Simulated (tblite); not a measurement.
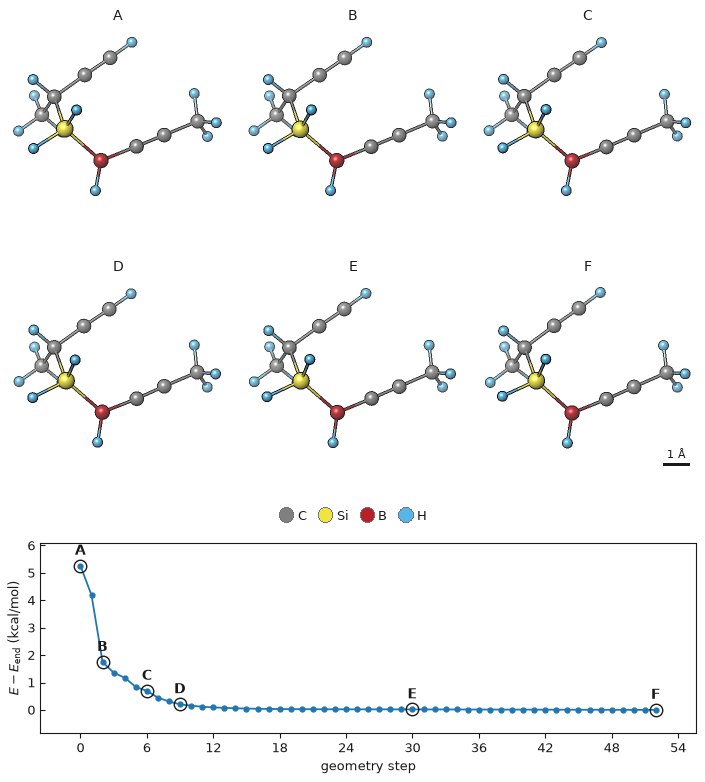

Frames of a relaxation of C7H11BSi, marked on the history of the run. The picture is a ball-and-stick view, seen at a tilt.

Computed with GFN2-xTB geometry optimisation, gas phase (tblite 0.8.0). 

Describe the path.

After 52 geometry steps the energy has fallen by 5.26 kcal/mol. The atom that moves furthest after the best rigid fit is an H atom (0.15 Å). By element the largest moves are H 0.15 Å, Si 0.08 Å, B 0.07 Å, C 0.07 Å. Among the contacts that change: C–Si 1.873 → 1.938 Å, B–C 1.537 → 1.486 Å, C–C 1.478 → 1.441 Å, C–H 1.116 → 1.090 Å. Bond angles that change, for instance: B–Si–H 109.5° → 116.3°, B–Si–H 109.4° → 115.9°, C–Si–H 109.2° → 103.4°. From step 0 to 2: a C atom moves most (0.04 Å), energy −3.51 kcal/mol. From step 2 to 6: an H atom moves most (0.03 Å), energy −1.05 kcal/mol. From step 6 to 9: an H atom moves most (0.06 Å), energy −0.49 kcal/mol. From step 9 to 30: an H atom moves most (0.05 Å), energy −0.19 kcal/mol. From step 30 to 52: an H atom moves most (0.05 Å), energy −0.02 kcal/mol.

```
step  E − E(0), kcal/mol
   0                0.00
   1               -1.07
   2               -3.51
   3               -3.90
   4               -4.08
   5               -4.42
   6               -4.56
   7               -4.81
   8               -4.95
   9               -5.05
  10               -5.11
  12               -5.17
  14               -5.20
  17               -5.22
  19               -5.23
  21               -5.23
  23               -5.24
  25               -5.24
  28               -5.24
  30               -5.24
  32               -5.24
  34               -5.24
  37               -5.25
  39               -5.25
  41               -5.25
  43               -5.25
  45               -5.25
  48               -5.26
  50               -5.26
  52               -5.26
```

The GFN2-xTB geometry optimisation behind this (20 atoms in its input) took 0.45 s of wall time on one thread of Arm Neoverse V1, with a peak memory of 0.18 GiB. The host was shared, so the time is rough.
